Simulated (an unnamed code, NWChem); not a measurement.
**Abstraction of H: SiH3(GeH3) + Al(CH2)(CH3)(OH) → GeH3(SiH2) + Al(CH3)2(OH)**

Gas-phase species: SiH3(GeH3), singlet; Al(CH2)(CH3)(OH), doublet; GeH3(SiH2), doublet; Al(CH3)2(OH), singlet. A radical takes H: the energy is the difference in strength between the Si–H bond broken and the C–H bond made.

Shapes, held fixed at every level: PBE0-D4/def2-TZVP. Flexible molecules stand in one conformer, not always the lowest. Programs: unnamed code, NWChem 7.3.0. Electronic energies: no zero-point or thermal term.

```tsv
level	kind	ΔE (kJ/mol)	less CCSD(T)/def2-TZVPP
SPW92/def2-TZVPP	LDA	-76.3	-29.9
r2SCAN-D4/def2-TZVPP	meta-GGA	-48.7	-2.3
B3LYP/6-31G* (spherical functions)	global hybrid	-50.7	-4.3
PBE0-D4/def2-TZVPP	global hybrid	-55.1	-8.7
r2SCAN0-D4/def2-TZVPP	global hybrid	-46.4	0.0
B2PLYP/def2-TZVPP	double hybrid	-46.5	-0.1
CCSD/def2-SVP	coupled cluster or CI	-47.1	-0.7
CCSD(T)/def2-TZVPP	coupled cluster or CI	-46.4	0.0
```

The highest level, CCSD(T)/def2-TZVPP, gives ΔE = -46.4 kJ/mol; the levels span -76.3 to -46.4. The column of differences is taken from that level and isn't an error. No measured value is set beside it here. Open shells run unrestricted. Relativity is left out for Ge. Outer-core shells of Ge are correlated, in sets that cover them unevenly.

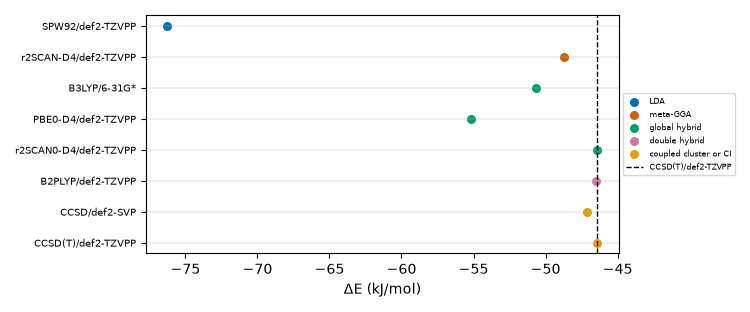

The values of the table, level by level.

The unnamed code was a development build.
